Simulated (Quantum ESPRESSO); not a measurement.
# Band gap under strain: 1T-CaBr₂ monolayer

Runs of 1T-CaBr₂ monolayer, by RPBE in Quantum ESPRESSO; each point is a run of its own.

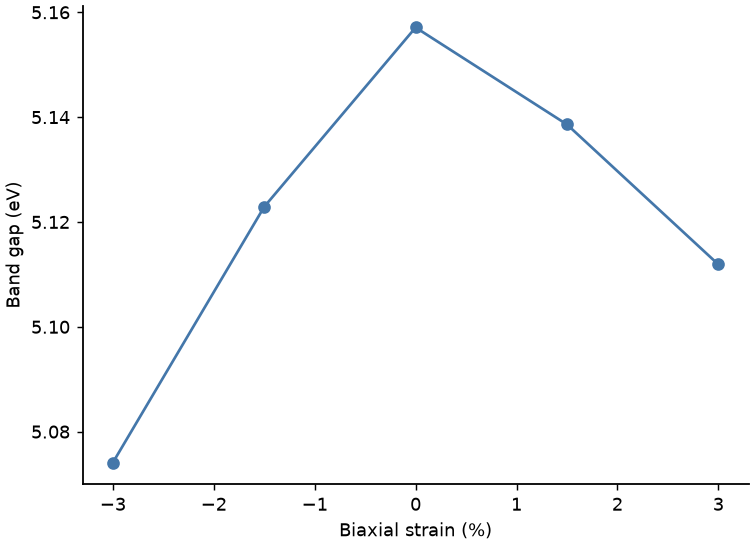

The gap is 5.16 eV in the starting cell, from which the strain counts, 5.07 eV at −3 % and 5.11 eV at +3 %. Among these cells the one at +3 % has the lowest energy, so the starting cell isn't quite the equilibrium of this functional. It is widest at 0 %. The gaps are taken between the mesh's k-points, so a finer mesh can make them a little smaller.

| Biaxial strain (%) | Band gap (eV) |
| --- | --- |
| −3 | 5.07 |
| −1.5 | 5.12 |
| 0 | 5.16 |
| 1.5 | 5.14 |
| 3 | 5.11 |

Unless a measurement is named, the values are calculated.

Run time: 3.7 min on 4 MPI ranks of Arm Neoverse V2, shared host (Quantum ESPRESSO, whole script of 5 runs, RPBE, CaBr2, k-mesh 12×12×1, cutoff 40 Ry).

[This study's Quantum ESPRESSO runs used version 7.5.]
